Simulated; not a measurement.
# B on Pt(100): the work function

The potential energy of an electron, averaged over planes parallel to the surface, for a clean slab of Pt(100) and one with B on its upper face (PBE). Zero is each slab's Fermi level.

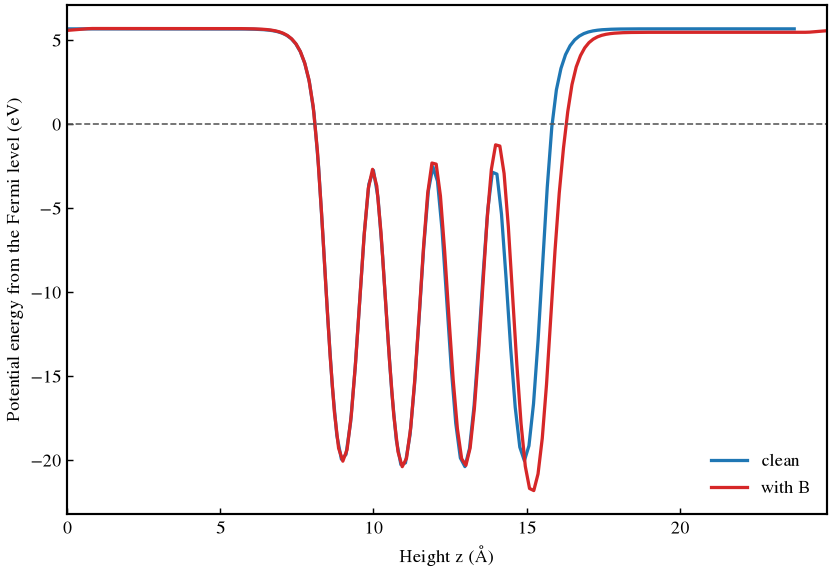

There is one B atom to 15.4 Å² of surface. B lowers the work function of the covered face from 5.65 to 5.44 eV; the bare lower face of the same slab stays at 5.67 eV. A drop means that the layer carries a dipole with its positive end outwards, of 0.02 e Å for each adsorbate. The slopes at the cell's edges are the counter-step of the dipole correction.

Values given without a source come from calculations.

Wall times of the underlying runs (PBE, cutoff 420 eV), all on 4 threads of Arm Neoverse V2, shared host:

| run | formula | atoms | k-mesh | wall time |
| --- | --- | --- | --- | --- |
| relaxation of atoms | Pt | 4 | 11×11×1 | 12 s |
| relaxation of atoms and DOS | BPt8 | 18 | 6×6×1 | 3.5 min |
